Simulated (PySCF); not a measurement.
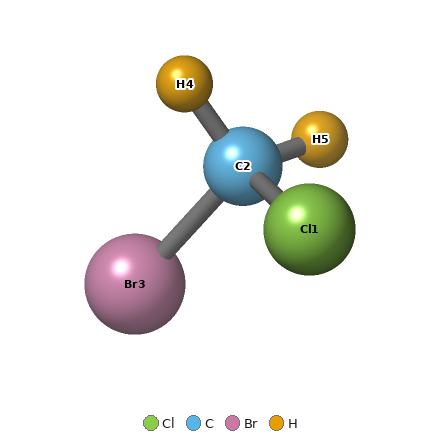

CH₂BrCl, SMILES ClCBr. Vertical core-electron binding energies by ΔSCF (SCAN, def2-TZVP on the ionised atom, pcseg-1 elsewhere, spin-free X2C; PySCF, at a PBE0-D3(BJ)/def2-SVP geometry (no frequency check)), gas phase, against the vacuum level. One atom of each kind was ionised; within a panel, areas follow the number of like atoms and 2j + 1 (2p levels are split by first-order spin-orbit coupling, an approximation), each panel is scaled alone, Gaussians of 1.0 eV full width. Only the regions named are shown.

Predict the Cl 2p, C 1s and Cl 1s photoelectron lines.

| level | atoms | binding energy (eV) |
| --- | --- | --- |
| Cl 2p1/2 | Cl1 | 208.8 |
| Cl 2p3/2 | Cl1 | 207.2 |
| C 1s | C2 | 294.1 |
| Cl 1s | Cl1 | 2833.4 |

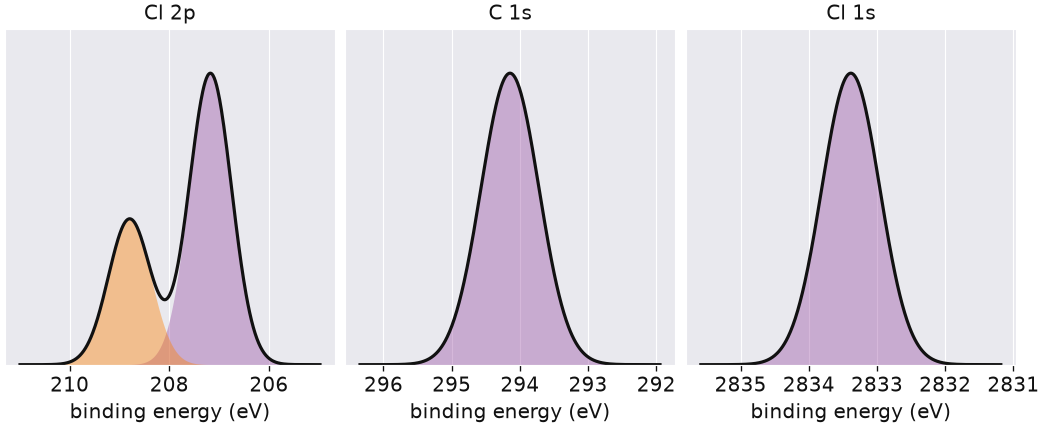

Run time: the PySCF run behind this (5 atoms in its input) took 3.7 s (wall time) on one thread of AMD EPYC 7R43, with a peak memory of 0.45 GiB. The host was shared, so the time is rough.
